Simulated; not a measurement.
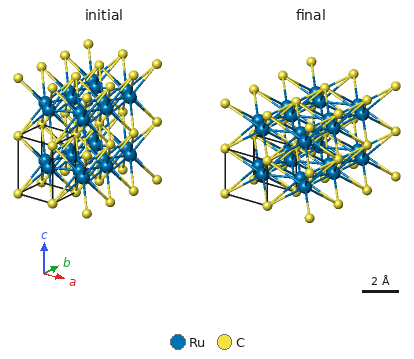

The structure of crystalline Ru₂C (a generated structure, set up in P6/mmm) (coarse preliminary run) before (left) and after (right) a relaxation, at one scale.

The picture is a ball-and-stick view of the cell of the calculation, repeated 2 × 3 × 2 with one cell outlined, seen from a free direction.

Method: DFT PBE, scalar-relativistic, plane waves, PAW.

Input file:
```yaml
crystal:
  lattice:
    - [3.31290436, 0.0, 0.0]
    - [-1.65645218, 2.86905934, 0.0]
    - [0.0, 0.0, 3.3773367]
  atoms:
    - { symbol: Ru, position: [0.33333333, 0.66666667, 0.5] }
    - { symbol: Ru, position: [0.66666667, 0.33333333, 0.5] }
    - { symbol: C, position: [0.0, 0.0, 0.0] }
basis:
  ecutwfc: 420
kpoints:
  mp_grid: { grid: [6, 6, 6] }
hamiltonian:
  xc: pbe
scf:
  occupations: { method: gaussian, width: 0.1 }
  lower_state_search: "off"
output:
  forces: true
  stress: true
  eigenvalues: true
relax:
  adjacent_minimum: "off"
  f_tol: 0.04
  max_steps: 70
  cell: { stress_tol: 0.4 }
```

Launched with:
```bash
dft run input.yaml --threads 1 --pin off --max-ram 2560MiB --backend cpu --events-out ev --progress --plain --runs-dir out
```

> What changed between the two?

No atom moves by more than 0.005 Å relative to the cell. The drawn cell changes as follows: a = b 3.313 → 4.071 Å (+22.9 %), c 3.377 → 2.637 Å (−21.9 %); the volume changes by +17.9 %. Some distances before and after: Ru1–Ru1 3.377 → 2.637 Å, Ru1–Ru2 1.913 → 2.350 Å, Ru1–C3 2.551 → 2.695 Å. The space group stays P6/mmm (No. 191). After 11 accepted moves (13 points after the start) the energy has fallen by 9.578 eV per cell of the calculation. All forces vanish by symmetry, so only the cell relaxes. Pressure: 177.00 GPa at the start and −0.19 GPa at the end. The SCF was repeated twice at an unchanged geometry on a basis and grid sized afresh for the cell, which shifted the energy by 0.221 eV per cell of the calculation at most. The run took 10 s on 1 thread of AMD EPYC 9R45 96-Core Processor (Zen 5) (shared host), peak memory 0.35 GiB.
